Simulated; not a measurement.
```xyz
6
charge -1, multiplicity 1
C    -0.8057    1.3216   -0.6704
Si    0.5889    0.4432   -0.1746
C     0.6522   -1.3778    0.0628
N     1.4100   -2.3096    0.3867
H    -0.6073    2.4041   -0.7458
H     0.9412   -3.2216    0.3660
```

Describe the molecule in this file.

Formula C2H2NSi(-). The point group is Cs. All atoms lie on one plane. Coordination: 2 C bent; 1 Si bent; 1 N bent.

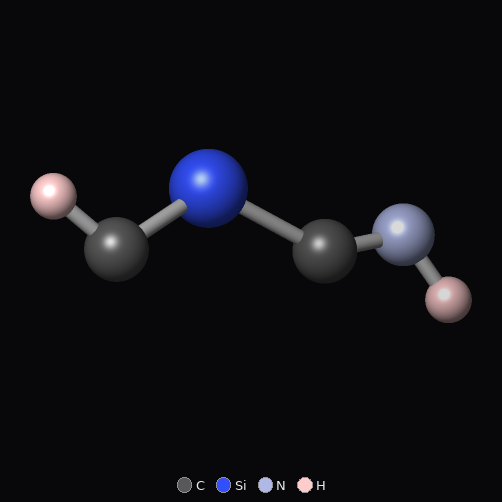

Figure made from data computed with an electronic-structure code.

Time and hardware: the PBE0-D4/def2-TZVPPD run behind this (6 atoms in its input) needed 2.1 s of wall time on 2 threads of Intel Xeon 6975P-C. The host was shared, so the time is rough. The program was a development build.
